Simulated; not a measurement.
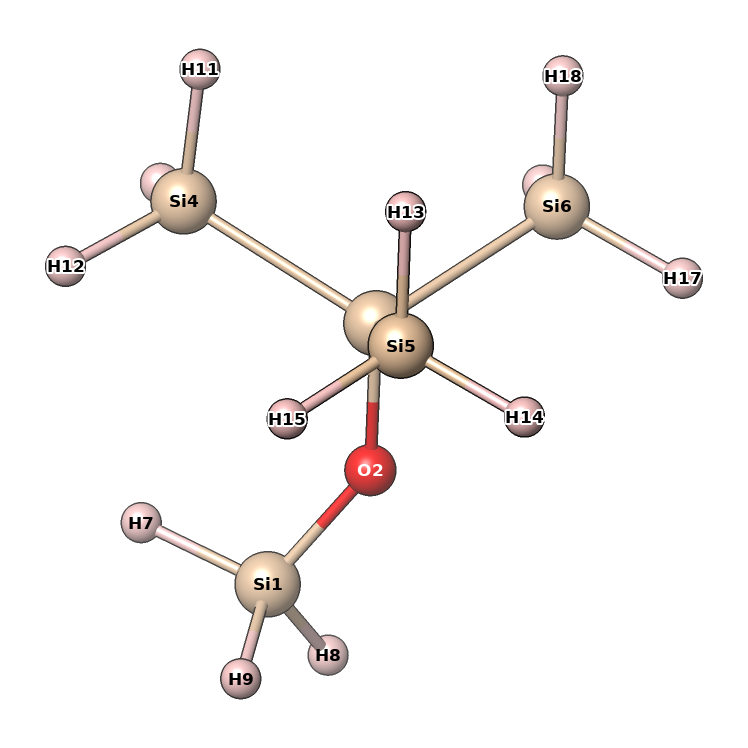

Si3 lies behind Si5. The molecule seen nearly along the Si5–Si3 bond, Si5 in front. Atoms fade into the background with distance from the viewer. Computed geometry: PBE0-D4/def2-TZVP optimisation.

**What is the torsion angle H13–Si5–Si3–Si4? The sign is positive where the front bond must turn clockwise to cover the back bond.**

−58°, synclinal (gauche). The bonds about Si5–Si3 are staggered.

Cost: the PBE0-D4/def2-TZVP relaxation behind this needed 32 s (wall time) on one NVIDIA H100 GPU, with 4 threads of AMD EPYC 7R13. Shared host and GPU; development build.
